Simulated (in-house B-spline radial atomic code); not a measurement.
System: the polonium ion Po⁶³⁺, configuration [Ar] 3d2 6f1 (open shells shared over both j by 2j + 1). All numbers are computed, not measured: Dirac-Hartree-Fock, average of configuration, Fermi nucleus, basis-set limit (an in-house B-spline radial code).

Wanted: the large and small radial components of the 6f5/2 spinor.

The spinor has κ = 3: the large component has l = 3 and 2 radial nodes (r = 0.267 and 0.543 bohr), the small one has l = 2. The small component carries 0.16 % of the norm; ⟨r⟩ = 0.728 bohr and the eigenvalue is −1586 eV.

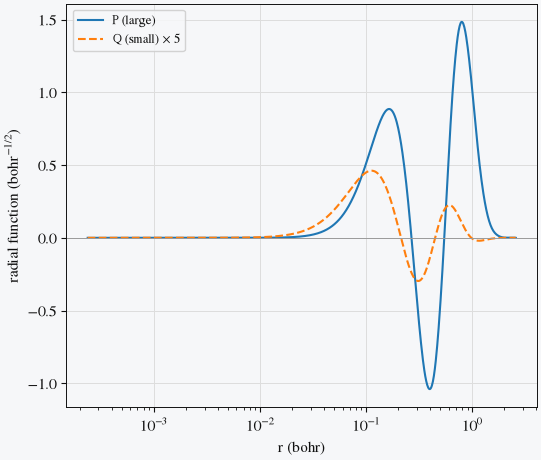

Cost: the calculation behind this needed 0.51 s of wall time on one thread (processor not recorded).
